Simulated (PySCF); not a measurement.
## Electronic structure of AlSb (triplet) in real space

```xyz
2

Al    0.0000    0.0000   -2.2573
Sb    0.0000    0.0000    0.5037
```

Core potentials replace the inner electrons of Sb.

Level of theory: PySCF 2.14.0, PBE0/def2-SVPD, non-relativistic Hamiltonian with scalar-relativistic core potentials where named, at a bond length of 2.761 Å.

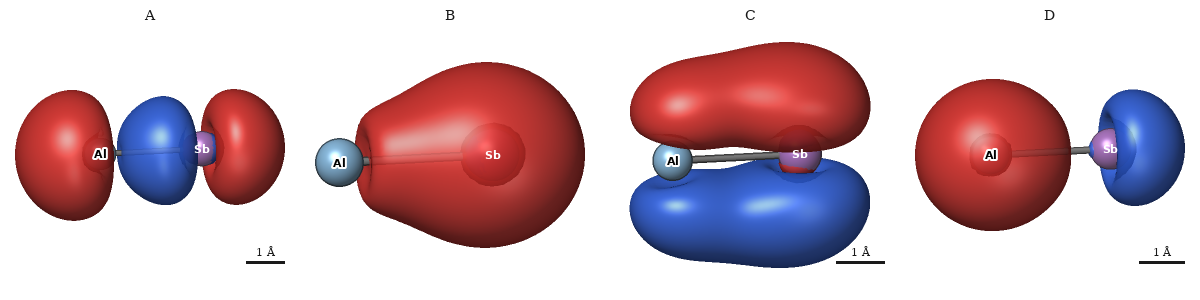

Figure 1. Four frontier β-spin orbitals, each drawn at the value that holds 80 % of its norm (red and blue are the two phases), in no order; of a degenerate pair one member is drawn.

Question: Name the orbitals and rank them from lowest to highest energy.

Answer: Orbital B: σ, occupied in this spin, −13.32 eV; mainly on Sb (90 %).
Orbital D: σ, occupied in this spin, −8.74 eV; mainly on Al (75 %).
Orbital A: σ, occupied in this spin, −5.17 eV; shared between the atoms (Al 50 %, Sb 50 %).
Orbital C: π, empty in this spin, −3.25 eV; mainly on Sb (65 %).

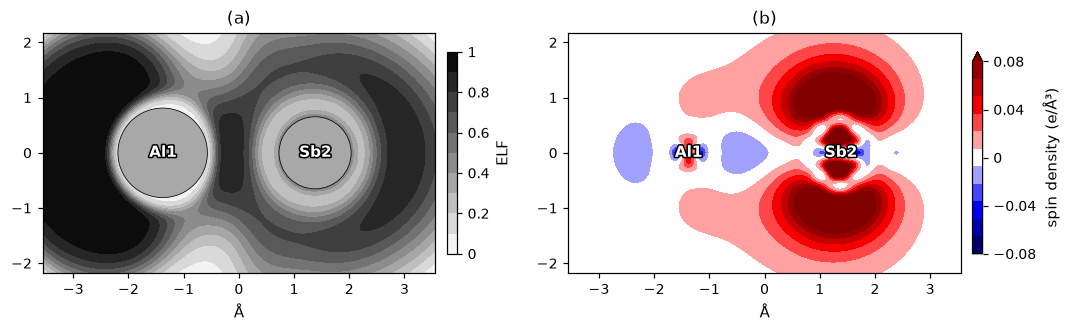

Figure 2. (a) ELF; (b) spin density (α minus β) on a plane that holds the molecular axis. Grey discs cover the atomic cores in the ELF map.

Question: Interpret the plot.

Answer: Atoms in the plane: Al and Sb. Al–Sb (2.76 Å): the ELF peaks at about 0.90 between the atoms; a shared electron pair. The ELF also peaks beside Sb2 and Al1, away from the bonds: non-bonding electrons, paired or unpaired. The unpaired spin (2 electrons) lies mostly on Sb2 (about 1.8) and Al1 (about 0.2), in electrons by Hirshfeld's partition.

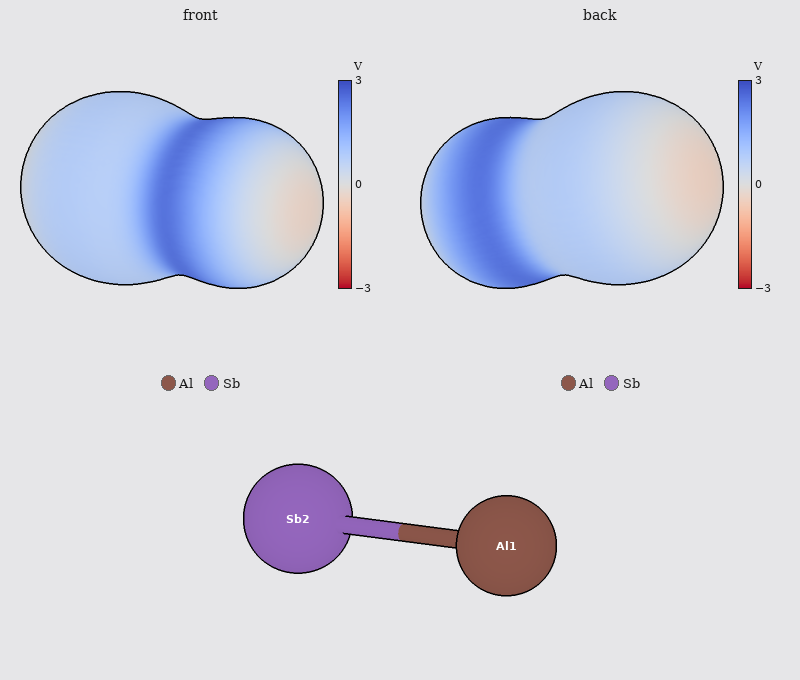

Figure 3. The electrostatic potential painted on the density surface at 0.004 e/bohr³, seen from the front and from behind; red is negative and blue positive. The bare structure is drawn below in the same view.

Question: Where is the surface potential most negative and most positive?

Answer: The most negative region (about −0.4 V) lies over Sb2, the most positive (about +2.4 V) over Al1.
